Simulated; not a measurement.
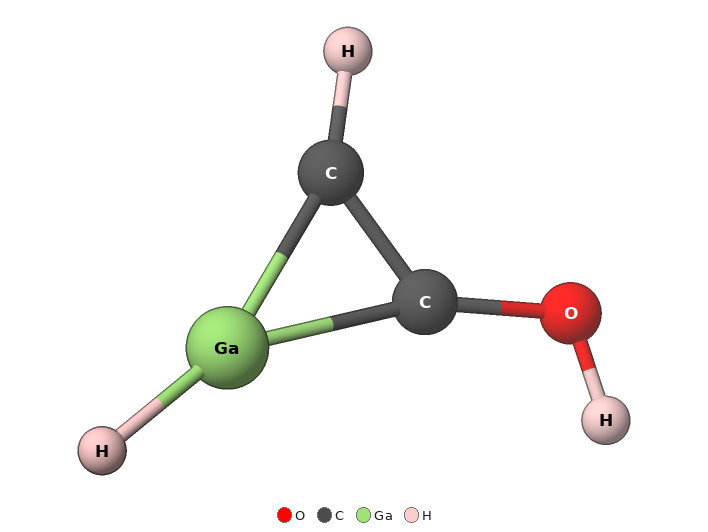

The picture shows the input geometry.

Input file:

```yaml
crystal:
  periodic: [false, false, false]
  atoms:
    - {symbol: O, position_ang: [-1.628413, 0.776848, -0.130510]}
    - {symbol: C, position_ang: [-0.422959, 0.193869, -0.064523]}
    - {symbol: C, position_ang: [0.351876, -0.021206, 1.031830]}
    - {symbol: Ga, position_ang: [1.215112, -0.678152, -0.502316]}
    - {symbol: H, position_ang: [-1.917674, 0.780299, -1.046998]}
    - {symbol: H, position_ang: [0.206443, 0.209610, 2.083923]}
    - {symbol: H, position_ang: [2.256916, -1.329167, -1.417207]}
basis:
  gaussian: {orbitals: def2-SVP}
hamiltonian: {xc: {name: r2SCAN}, dispersion: d3bj}
md: {timestep: 1 fs, n_steps: 20, ensemble: nvt_langevin, temperature: 300, initial_velocities: maxwell_boltzmann, friction: 0.01, seed: 388}
```

It was started with:

```sh
dft run in.yaml --threads 2 --pin off --events-out ev --progress --plain --max-ram 4352MiB
```

Result (its end):

```
mean field -56532.83062515 eV, -2077.5432061454 hartree, gradient 1.8e-5 eV, S^2 0.000000; 1 other end points of the search recorded, 0 dependent functions left out
the calculation of the forces begins
reference -56532.83063545 eV, -2077.5432065238 hartree; 27, 27 occupied and 62, 62 virtual orbitals, 988 factors
md step    20: t =    20.00 fs  T =    93.9 K  F+E_penalty+E_count = -56532.86174874 eV  E_kin = 0.084998 eV  (30 SCF iters)
Total energy: -56532.86175904 eV, -2077.5443502948 hartree
Atom 0 at    -1.641953     0.763175    -0.157047 Å, force    -0.543723     0.026663     0.055655 eV/Å
Atom 1 at    -0.429318     0.224852    -0.040806 Å, force     0.591687    -0.705237    -0.899412 eV/Å
Atom 2 at     0.366963    -0.009847     1.034517 Å, force     0.603953     0.019626     0.089847 eV/Å
Atom 3 at     1.244681    -0.669246    -0.496729 Å, force    -1.624390     0.948117     1.118666 eV/Å
Atom 4 at    -1.991578     0.488864    -1.021424 Å, force     0.126857     0.300943     0.160036 eV/Å
Atom 5 at     0.318703     0.175331     2.101846 Å, force    -0.204330     0.171515     0.470283 eV/Å
Atom 6 at     2.082461    -1.438071    -1.385620 Å, force     1.049947    -0.761627    -0.995075 eV/Å
Dipole moment:     0.024516    -0.147420    -0.347158 e Å
```

The calculation finished and met its thresholds.

Time and hardware: the run behind this (7 atoms in its input) needed 57 s on 2 threads of Arm Neoverse V1. The host was shared, and the program was a development build.
